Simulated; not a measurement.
# H-SiC-F chair monolayer in a perpendicular field

Wanted: the out-of-plane response of the H-SiC-F chair monolayer. A positive field points along +c.

Main program and level: unnamed code; plane-wave DFT, PBE-D3(BJ), built-in PAW.

**1. Starting point**

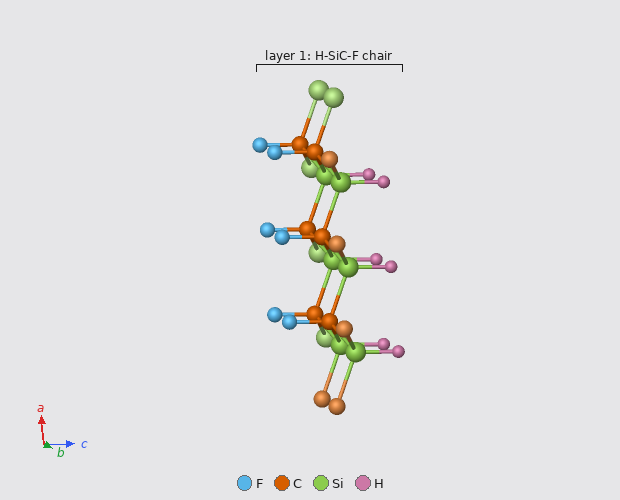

The cell as given, from the side, with the c axis across the page (fluorine blue, carbon orange, silicon green, hydrogen pink). 3×2×1 cells are drawn. Some periodic images of atoms are drawn too.

The cell holds 4 atoms: 1 F, 1 C, 1 Si and 1 H. Its edges and angles: a = 3.086 Å, b = 3.086 Å, c = 37.773 Å, α = 90.0°, β = 90.0°, γ = 120.0°. Vacuum lies along c.

**2. Relaxing the slab**

The starting cell is a guess, so the in-plane lattice and the atoms are relaxed first, with the slab cut off from its images along the normal.

Input file input.yaml:

```yaml
crystal:
  lattice:
    - [3.0855, 0.0, 0.0]
    - [-1.54275, 2.6721213834, 0.0]
    - [0.0, 0.0, 37.7733333313]
  atoms:
    - { symbol: F, position: [0.6666666667, 0.3333333333, 0.455347688] }
    - { symbol: C, position: [0.6666666667, 0.3333333333, 0.4905577127] }
    - { symbol: Si, position: [0.3333333333, 0.6666666667, 0.5070596541] }
    - { symbol: H, position: [0.3333333333, 0.6666666667, 0.544652312] }
  periodic: [true, true, false]
kpoints:
  mp_grid: { grid: [12, 12, 1] }
hamiltonian:
  xc: pbe
  dispersion: d3bj
scf:
  occupations: { method: fermi_dirac, width: 0.05 }
  convergence: { dr2_threshold: 1.0e-09 }
relax:
  f_tol: 0.004
  max_steps: 90
  cell: {}
output:
  write_potential: true
  write_density: true
  volumetric_format: npy
```

On the command line:

```
> dft run input.yaml --threads 2 --pin off --max-ram 3072MiB --backend cpu --events-out ev --progress --plain --runs-dir out
```

Numbers of over 12 decimals in the logs are rounded to 6 here.

What it wrote:

```text
Warning: relax.cell: scf.convergence.dr2_threshold = 1e-9 eV is looser than the 2.23656050889e-10 eV advised for a relaxation that steers and ends on the stress (1e-10 eV for each atom of the cell: 4, times the square of relax.cell.stress_2d_tol = 0.05 N/m over 13.4 Å (the atoms' height at the walk's start and 5 Å past either face), 3.739e-2 GPa, over a crystal's default 0.05). What an SCF threshold leaves in a stress goes as its square root, and in the free energy as the threshold itself, and one threshold admits the most on a small cell: [figures from the program's tests cut] Set scf.convergence.dr2_threshold to 2.23656050889e-10 eV or tighter. [rest of the remark cut]
Engine: dft, x86_64-unknown-linux-gnu
Pseudopotentials: kind: paw
Pseudopotential: F, paw, valence charge 7, recommended cutoff 420 eV (normal), F.paw
Pseudopotential: C, paw, valence charge 4, recommended cutoff 420 eV (normal), C.paw
Pseudopotential: Si, paw, valence charge 4, recommended cutoff 420 eV (normal), Si.paw
Pseudopotential: H, paw, valence charge 1, recommended cutoff 420 eV (normal), H.paw
Functional definition: PBE
  parameter kappa = 0.804
  parameter beta = 0.066725
  exchange = pbe_x(kappa = kappa, mu = beta*pi^2/3)
  correlation = pbe_c(beta = beta)
Crystal: 4 atoms, lattice volume = 311.435 Å³
Basis set: ecut = 420 eV, 6055 PW (Γ), exchange–correlation on 48×48×512 points (8 copies of the dense FFT grid, shifted against one another)
Bands: 12, of which v1, the nominal top of the filled ones, is band 8 counted from 1 (7 counted from 0)
Symmetry: 6 space group operations
Space group: P3m1 (ITA 156), of the structure as read, at distance tolerance 6.8e-5 Å
k-points: 19 of 144 (time reversal used)
Non-local potential: F, projectors of the file, l = 0: 2, l = 1: 2, l = 2: 1
Non-local potential: C, projectors of the file, l = 0: 2, l = 1: 2, l = 2: 1
Non-local potential: Si, projectors of the file, l = 0: 2, l = 1: 2, l = 2: 2
Non-local potential: H, projectors of the file, l = 0: 2, l = 1: 1
PAW form: soft (Blöchl's): semilocal exchange-correlation on the pseudo side does not see the compensation charge
PAW one-centre angular grid: F, 110 points (default); XC on 64 Gauss nodes
PAW one-centre angular grid: C, 110 points (default); XC on 64 Gauss nodes
PAW one-centre angular grid: Si, 110 points (default); XC on 64 Gauss nodes
PAW one-centre angular grid: H, 110 points (default); XC on 64 Gauss nodes
Initial density: superposition of atomic densities (neutral atoms: chi_scale 0, normalization atom), corrected by the library's trained network
Initial wavefunctions: pseudopotential atomic-orbital guess
Functional: x = pbe(κ = 0.804, μ = 0.219515), c = pbe(β = 0.066725)
SCF iter   1: F=—  HF=-1709.878886 eV  |F-HF|=—  |Δ(HF+E_count)|=         —  Δρ=4.09e-3  dr2=1.15e-1  ethr=1.77e-3  ⟨swp⟩=11.9  Hψ=2461  notcnv=0
preconditioner: auto → Resta (q_TF=auto, 1.663 Å⁻¹)  ε∞=1.4  [insulator: Δε(μ)=2.570 eV  Ē_g=11.997 eV  σ=0.050 eV  W_gap=1.00  n_scr=20 (ndim 8)  ℏωp=7.9 eV  f_vac=0.830  D(μ)=0.00/eV (n_scr^D=0)  ε∞_Penn≈1.4  vacuum switching on, ρ_ref=1.0e-2 e/Å³]
SCF iter   2: F=—  HF=-1709.864895 eV  |F-HF|=—  |Δ(HF+E_count)|=   1.40e-2  Δρ=4.35e-3  dr2=6.70e-2  ethr=7.16e-4  ⟨swp⟩=4.6  Hψ=759  notcnv=0
SCF iter   3: F=—  HF=-1709.852330 eV  |F-HF|=—  |Δ(HF+E_count)|=   1.26e-2  Δρ=1.01e-3  dr2=2.43e-3  ethr=4.19e-4  ⟨swp⟩=3.4  Hψ=508  notcnv=0
SCF iter   4: F=—  HF=-1709.852457 eV  |F-HF|=—  |Δ(HF+E_count)|=   1.27e-4  Δρ=2.99e-4  dr2=2.97e-4  ethr=1.52e-5  ⟨swp⟩=3.4  Hψ=632  notcnv=0
SCF iter   5: F=—  HF=-1709.852519 eV  |F-HF|=—  |Δ(HF+E_count)|=   6.22e-5  Δρ=6.71e-5  dr2=1.06e-5  ethr=1.86e-6  ⟨swp⟩=3.1  Hψ=486  notcnv=0
SCF iter   6: F=—  HF=-1709.852467 eV  |F-HF|=—  |Δ(HF+E_count)|=   5.16e-5  Δρ=2.35e-5  dr2=1.05e-6  ethr=6.62e-8  ⟨swp⟩=2.9  Hψ=496  notcnv=0
SCF iter   7: F=—  HF=-1709.852519 eV  |F-HF|=—  |Δ(HF+E_count)|=   5.16e-5  Δρ=3.61e-6  dr2=3.73e-8  ethr=6.54e-9  ⟨swp⟩=2.8  Hψ=485  notcnv=0
SCF iter   8: F=—  HF=-1709.852519 eV  |F-HF|=—  |Δ(HF+E_count)|=   7.58e-8  Δρ=1.09e-6  dr2=2.03e-9  ethr=2.33e-10  ⟨swp⟩=3.1  Hψ=459  notcnv=0
SCF iter   9: F=-1709.852519 eV  HF=-1709.852519 eV  |F-HF|=1.85e-10  |Δ(HF+E_count)|=   1.70e-8  Δρ=1.97e-7  dr2=8.34e-11  ethr=6.25e-12  ⟨swp⟩=11.3  Hψ=1659  notcnv=0
SCF 1 converged in 9 iterations: F = -1709.852519 eV  dr2 = 8.34e-11
  greatest PAW one-centre occupation: 0.933 electrons in one spin orbital (limit 2), on the F atom at site 0 (counted from 0), in its partial waves of l = 0
relax step   1: F+E_penalty+E_count = -1709.85251915 eV  Δ(F+E_penalty+E_count) = +0.000e0 eV  max|allowed force component| = 3.661e0 eV/Å  Δτ_max = 0.0000 Å  P = +3.007 N/m  Ω = 311.435 Å³  fix = [c, alpha, beta]  reactions: c +0.000 N/m  (9 SCF iters, accepted)
Crystal: 4 atoms, lattice volume = 315.625 Å³
Basis set: ecut = 420 eV, 6151 PW (Γ), exchange–correlation on 48×48×512 points (8 copies of the dense FFT grid, shifted against one another)
Initial density: handed on by an earlier stage of this run
Initial wavefunctions: those handed on with the density
iter 1 solved again at ethr=3.73e-4 eV; its pass at ethr=3.10e-3 eV (dr2=5.96e-2 eV) is discarded
SCF iter   1: F=—  HF=-1710.047372 eV  |F-HF|=—  |Δ(HF+E_count)|=         —  Δρ=7.42e-3  dr2=6.00e-2  ethr=3.73e-4  ⟨swp⟩=1.9  Hψ=2156  notcnv=0
preconditioner: auto → Resta (q_TF=auto, 1.660 Å⁻¹)  ε∞=1.5  [insulator: Δε(μ)=2.538 eV  Ē_g=11.442 eV  σ=0.050 eV  W_gap=1.00  n_scr=18 (ndim 8)  ℏωp=7.8 eV  f_vac=0.833  D(μ)=0.00/eV (n_scr^D=0)  ε∞_Penn≈1.5  vacuum switching on, ρ_ref=9.5e-3 e/Å³]
SCF iter   2: F=—  HF=-1710.032298 eV  |F-HF|=—  |Δ(HF+E_count)|=   1.51e-2  Δρ=3.10e-3  dr2=6.22e-3  ethr=3.73e-4  ⟨swp⟩=3.7  Hψ=537  notcnv=0
SCF iter   3: F=—  HF=-1710.033212 eV  |F-HF|=—  |Δ(HF+E_count)|=   9.14e-4  Δρ=1.18e-3  dr2=3.92e-3  ethr=3.89e-5  ⟨swp⟩=2.7  Hψ=497  notcnv=0
SCF iter   4: F=—  HF=-1710.032689 eV  |F-HF|=—  |Δ(HF+E_count)|=   5.23e-4  Δρ=5.71e-4  dr2=3.09e-4  ethr=2.45e-5  ⟨swp⟩=2.8  Hψ=454  notcnv=0
SCF iter   5: F=—  HF=-1710.032747 eV  |F-HF|=—  |Δ(HF+E_count)|=   5.81e-5  Δρ=1.46e-4  dr2=1.17e-5  ethr=1.93e-6  ⟨swp⟩=2.9  Hψ=448  notcnv=0
SCF iter   6: F=—  HF=-1710.032817 eV  |F-HF|=—  |Δ(HF+E_count)|=   7.02e-5  Δρ=2.47e-5  dr2=8.17e-7  ethr=7.29e-8  ⟨swp⟩=2.8  Hψ=440  notcnv=0
SCF iter   7: F=—  HF=-1710.032868 eV  |F-HF|=—  |Δ(HF+E_count)|=   5.06e-5  Δρ=6.99e-6  dr2=7.75e-8  ethr=5.10e-9  ⟨swp⟩=2.7  Hψ=437  notcnv=0
[...]
relax step   4: F+E_penalty+E_count = -1710.08089759 eV  Δ(F+E_penalty+E_count) = -2.753e-3 eV  max|allowed force component| = 1.068e-1 eV/Å  Δτ_max = 0.0074 Å  P = -0.162 N/m  Ω = 323.144 Å³  energy of the carried Pulay correction = -5.424e-3 eV  fix = [c, alpha, beta]  reactions: c -0.000 N/m  (8 SCF iters, accepted)
[...]
relax step   5: F+E_penalty+E_count = -1710.08137294 eV  Δ(F+E_penalty+E_count) = -4.753e-4 eV  max|allowed force component| = 3.419e-2 eV/Å  Δτ_max = 0.0031 Å  P = +0.019 N/m  Ω = 322.608 Å³  energy of the carried Pulay correction = -5.181e-3 eV  fix = [c, alpha, beta]  reactions: c +0.000 N/m  (7 SCF iters, accepted)
[...]
relax step   6: F+E_penalty+E_count = -1710.08139773 eV  Δ(F+E_penalty+E_count) = -2.479e-5 eV  max|allowed force component| = 4.499e-4 eV/Å  Δτ_max = 0.0009 Å  P = +0.002 N/m  Ω = 322.608 Å³  energy of the carried Pulay correction = -5.181e-3 eV  fix = [c, alpha, beta]  reactions: c +0.000 N/m  (6 SCF iters, accepted)
[...]
relax step   7: F+E_penalty+E_count = -1710.08799133 eV  Δ(F+E_penalty+E_count) = -6.594e-3 eV  max|allowed force component| = 1.108e-3 eV/Å  Δτ_max = 0.0000 Å  P = +0.168 N/m  Ω = 322.608 Å³  fix = [c, alpha, beta]  reactions: c +0.000 N/m  stress off target by 1.68e-1 N/m on what of the cell is left free  SCF on the basis re-selected at this cell (its energy is not comparable with the rows above)  (7 SCF iters)
[...]
relax step   8: F+E_penalty+E_count = -1710.08779022 eV  Δ(F+E_penalty+E_count) = +2.011e-4 eV  max|allowed force component| = 3.353e-3 eV/Å  Δτ_max = 0.0003 Å  P = +0.020 N/m  Ω = 323.264 Å³  energy of the carried Pulay correction = -3.028e-4 eV  fix = [c, alpha, beta]  reactions: c +0.000 N/m  (7 SCF iters, accepted)
iter 1 solved again at ethr=4.20e-7 eV; its pass at ethr=3.10e-3 eV (dr2=6.72e-5 eV) is discarded
SCF iter   1: F=—  HF=-1710.087940 eV  |F-HF|=—  |Δ(HF+E_count)|=         —  Δρ=1.29e-5  dr2=3.90e-8  ethr=4.20e-7  ⟨swp⟩=5.1  Hψ=3437  notcnv=0
eigensolver tolerance schedule: the retry pair's looser diagonalisation over-reported the residual by 1720.94 of it (diagonalisation noise at 0.30 of the residual, at the tolerance the schedule requests for it); recorded, not acted on — ethr = c·dr2/N_el stays at c = 1.0e-1
preconditioner: auto → Resta (q_TF=auto, 1.653 Å⁻¹)  ε∞=1.5  [insulator: Δε(μ)=2.689 eV  Ē_g=11.195 eV  σ=0.050 eV  W_gap=1.00  n_scr=18 (ndim 8)  ℏωp=7.7 eV  f_vac=0.832  D(μ)=0.00/eV (n_scr^D=0)  ε∞_Penn≈1.5  vacuum switching on, ρ_ref=9.1e-3 e/Å³]
SCF iter   2: F=—  HF=-1710.088078 eV  |F-HF|=—  |Δ(HF+E_count)|=   1.38e-4  Δρ=6.25e-6  dr2=2.02e-8  ethr=2.44e-10  ⟨swp⟩=4.3  Hψ=607  notcnv=0
SCF iter   3: F=—  HF=-1710.088116 eV  |F-HF|=—  |Δ(HF+E_count)|=   3.82e-5  Δρ=3.25e-6  dr2=1.03e-8  ethr=1.26e-10  ⟨swp⟩=2.5  Hψ=402  notcnv=0
iter 4 met the thresholds in force, and the SCF goes on: an eigenvalue changes by 30.32 meV, over its tolerance of 1.07 meV (output.eigenvalues, Limitations)
SCF iter   4: F=-1710.088137 eV  HF=-1710.088135 eV  |F-HF|=1.95e-6  |Δ(HF+E_count)|=   1.90e-5  Δρ=5.84e-7  dr2=3.53e-10  ethr=6.25e-12  ⟨swp⟩=16.6  Hψ=2385  notcnv=0
iter 5 met the thresholds in force, and the SCF goes on: an eigenvalue changes by 8.34 meV, over its tolerance of 1.01 meV (output.eigenvalues, Limitations)
SCF iter   5: F=-1710.088137 eV  HF=-1710.088137 eV  |F-HF|=4.14e-7  |Δ(HF+E_count)|=   1.54e-6  Δρ=1.71e-7  dr2=2.15e-11  ethr=2.21e-12  ⟨swp⟩=10.6  Hψ=1748  notcnv=0
Mixer restart at iter 5: flushing history
SCF iter   6: F=-1710.088137 eV  HF=-1710.088137 eV  |F-HF|=1.45e-10  |Δ(HF+E_count)|=   4.14e-7  Δρ=9.47e-8  dr2=1.36e-10  ethr=1.00e-12  ⟨swp⟩=9.9  Hψ=1681  notcnv=0
SCF 9 converged in 6 iterations: F = -1710.088137 eV  dr2 = 1.36e-10
relax step   9: F+E_penalty+E_count = -1710.08813693 eV  Δ(F+E_penalty+E_count) = -3.467e-4 eV  max|allowed force component| = 3.340e-3 eV/Å  Δτ_max = 0.0000 Å  P = +0.023 N/m  Ω = 323.264 Å³  fix = [c, alpha, beta]  reactions: c +0.000 N/m  stress off target by 2.33e-2 N/m on what of the cell is left free  SCF on the basis re-selected at this cell (its energy is not comparable with the rows above)  (6 SCF iters)
basis re-selected at this cell: Δ(F+E_penalty+E_count) = -3.467e-4 eV, ΔP = +0.003 N/m vs the last step (what re-selecting the basis moved, of the pressure what is left beyond the Pulay correction that the steps carried, after the strain that the cell walked since its last selection, with what the two solves' SCF thresholds leave and, on support functions, any second-order correction that the steps lacked; it is no m [...]
WARN: The output density's exchange-correlation potential varies sharply where the density is thin. Do not read a vacuum level from v_tot or v_xc, or from such a field of the output density. On a cell that repeats whose density bears no net charge and no dipole along the vacuum's axis use v_es (v_loc + v_h of the components); under efield.dipole_correction with no amplitude use v_es + v_field, which holds any externa [...]
SCF converged after 6 iterations
an eigenvalue changed by more than its tolerance at an iteration that met the thresholds in force, so the SCF went on 2 times, its first undamped step at iteration 5: the last check found none over its tolerance
Free energy (F): -1710.088137 eV
Harris-Foulkes:  -1710.088137 eV  (|F-HF|=1.45e-10)
Internal energy: -1710.088137 eV  (E = F + TS)
E sigma→0 (E₀):  -1710.088137 eV
Fermi energy:    -5.004275 eV
--- Per-component energies (eV) ---
  E_band       = -225.997784
  E_kinetic    = 350.213919
  E_local      = -22848.709961  (includes V_loc(G=0)·N_el)
  E_nonlocal   = 127.263661
  E_hartree    = 11220.003697
  E_xc         = -191.624771
  E_vxc        = -219.606728  (∫ρ·V_xc dr)
  E_paw        = -812.553899  (= ΣΔE_a)
  E_vpaw       = -75.167382  (= ΣTr[D̂ρ^β])
  E_aug_tail   = 0.000800  (compensation charges beyond the density's cutoff)
  E_ewald      = 10445.668734
  E_disp       = -0.350315  (pairwise vdW)
  E_smearing   = -0.000000  (= −TS)
  E_closure    = 0.000000  (closes the sum)
  Σ components = -1710.088137   (vs F -1710.088137, Δ=0.00e0)
--- Forces (eV/Å), atoms counted from 1 ---
  atom   1  F     -0.00000000    -0.00000000    -0.00202797
  atom   2  C     -0.00000000    -0.00000000     0.00334191
  atom   3  Si     0.00000000    -0.00000000     0.00118178
  atom   4  H     -0.00000000    -0.00000000    -0.00248864
  max |Σ_I F_I| component: 7.08e-6 eV/Å
--- 2D stress c σ (N/m, compression-positive) ---
        0.023315       0.000000      -0.000000
        0.000000       0.023315       0.000000
       -0.000000       0.000000       0.000000
  P = ½ c Tr σ = 0.0233 N/m
--- Band table (eV; the first three rows and the last of 19) ---
  k-point 0: bands = [... 4 lower, -10.6573, -10.5796, -6.3720, -6.3720, -3.6830, -1.8147 (-1.8147°), -1.0080, -0.4208]
  k-point 1: bands = [... 4 lower, -10.6950, -10.4880, -6.7973, -6.4857, -3.4287, -1.6567 (-1.6568°), -0.8660, -0.2774]
  k-point 2: bands = [... 4 lower, -10.7978, -10.4237, -7.6453, -6.7587, -2.9714, -1.3803 (-1.3803°), -0.4802, -0.1840]
  k-point 18: bands = [... 4 lower, -12.3017, -10.9027, -9.2451, -8.2745, -1.3989, -1.3890, 1.4516, 2.5742]
  ° read free of the cell's end (the report's vacuum.weakly_bound_levels)
--- Relaxed structure (7 steps of the walk, 7 accepted, 2 SCFs on fresh bases) ---
  F+E_penalty+E_count = -1710.08813693 eV   max|allowed force component| = 3.340e-3 eV/Å   (the final SCF, on the basis selected at the relaxed cell)
  cell:  # Å, volume = 323.2643 Å³
    - [3.143554, 0.0, 0]
    - [-1.571777, 2.722397, 0]
    - [0, 0, 37.7733333313]
  atoms:
    - { symbol: F, position: [0.666667, 0.333333, 0.453354] }
    - { symbol: C, position: [0.666667, 0.333333, 0.491132] }
    - { symbol: Si, position: [0.333333, 0.666667, 0.506734] }
    - { symbol: H, position: [0.333333, 0.666667, 0.546397] }
```

Run time: 31 s. Hardware: 2 threads of Intel Xeon Platinum 8488C (Sapphire Rapids), shared host; peak memory 0.6 GiB; 59 s of CPU time.

Step by step:

| step | energy less that of the first step (eV) | largest force component (eV/Å) | volume (Å³) |
| --- | --- | --- | --- |
| 1 | 0.0000 | 3.6610 | 311.43 |
| 2 | -0.1803 | 1.5306 | 315.63 |
| 3 | -0.2256 | 0.4184 | 322.77 |
| 4 | -0.2284 | 0.1068 | 323.14 |
| 5 | -0.2289 | 0.0342 | 322.61 |
| 6 | -0.2289 | 0.0004 | 322.61 |
| 7* | -0.2355 | 0.0011 | 322.61 |
| 8 | -0.2353 | 0.0034 | 323.26 |
| 9* | -0.2356 | 0.0033 | 323.26 |

Relaxation steps marked * repeat the geometry before them on a plane-wave basis chosen anew for their cell, so energy and pressure can jump there.

The run keeps the 6 symmetry operations that it works with, so distortions that break them were not tested.

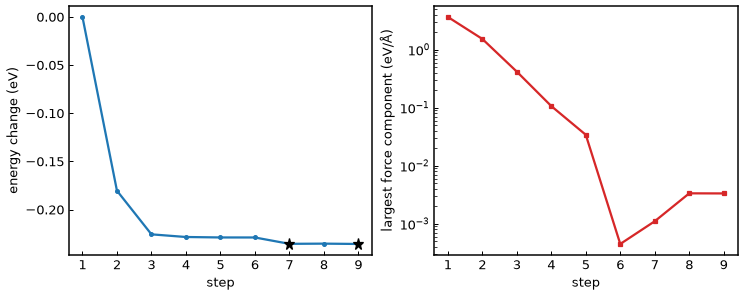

Energy and largest force along the relaxation. Stars mark steps on a basis chosen anew.

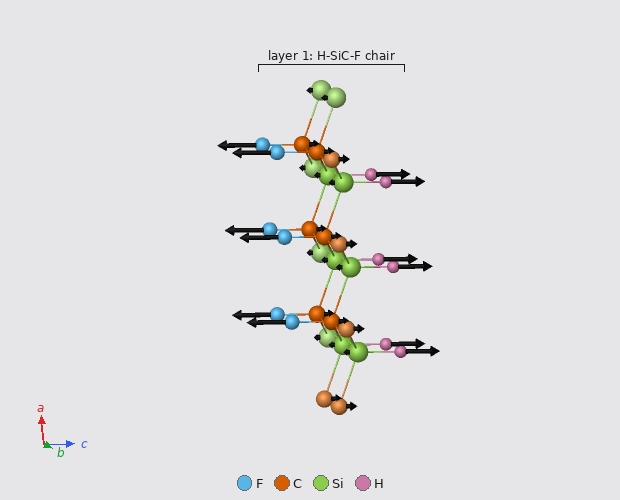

Displacements in the relaxation, exaggerated, measured against the changing cell; the longest in the cell stands for 0.08 Å. 3×2×1 cells are drawn. Some periodic images of atoms are drawn too.

| cell as run | before | after | change |
| --- | --- | --- | --- |
| a (Å) | 3.086 | 3.144 | +1.9 % |
| b (Å) | 3.086 | 3.144 | +1.9 % |

The atoms that moved most (Å, along periodic axes as changes of fractional coordinates times the final cell, across vacuum about the mean position):

| atom | dx | dy | dz | length |
| --- | --- | --- | --- | --- |
| F1 | 0.000 | 0.000 | -0.075 | 0.075 |
| H4 | 0.000 | 0.000 | 0.066 | 0.066 |
| C2 | 0.000 | 0.000 | 0.022 | 0.022 |
| Si3 | 0.000 | 0.000 | -0.012 | 0.012 |

The relaxed structure:

```xyz
4
Lattice="3.1436 0.0000 0.0000 -1.5718 2.7224 0.0000 0.0000 0.0000 37.7733" Properties=species:S:1:pos:R:3
F     1.5718    0.9075   17.1247
C     1.5718    0.9075   18.5517
Si    0.0000    1.8149   19.1410
H     0.0000    1.8149   20.6392
```

Numbers from this step:

- gap on the k-mesh: 2.689 eV

The lattice constant a goes from 3.086 to 3.144 Å.

(Continued in part 2 of 4.)

[Logs are printed without paths, hosts, clocks, repeated set-up lines and the standing remarks that a program may print on its own settings, such as how far it seeks lower states.]

[Hosts, paths, dates, database ids (printed as entryN), source tags and the programs' standing remarks are cut or masked in the printed files.]

[Maps of the electrostatic potential energy from the program leave out the sawtooth potential of an applied field or a dipole correction, so their vacuum need not be flat; planar profiles and work functions include it.]
